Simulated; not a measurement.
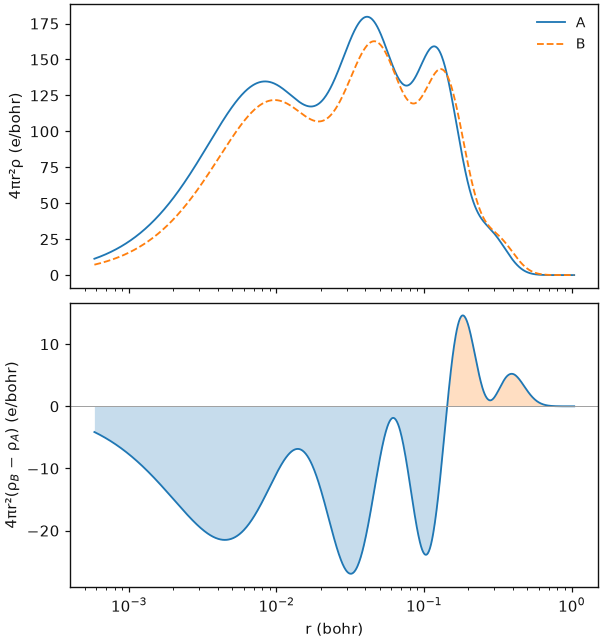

Two nuclei with the same 33 electrons, [Ar] 3d10 4s2 4p3 (high spin), were computed: Np⁶⁰⁺; Rn⁵³⁺. The calculation used the in-house radial solver at this level: scalar-relativistic Kohn-Sham, PBE, spin-polarised, spherical densities, finite nucleus.

The plot shows both radial densities and the radial density of run B less that of run A; on the logarithmic r axis, areas aren't charges.

**Which run is A and which is B? Where does the charge move?**

A is Np⁶⁰⁺; B is Rn⁵³⁺. B holds 2.1 electrons more than A where the difference is positive (most at r = 0.18 bohr) and 2.1 electrons fewer where it is negative (most at r = 0.032 bohr), with no net change. The larger nuclear charge draws every shell in.

Cost: two timed runs behind this needed 0.17 s of wall time each, on one thread (processor not recorded).
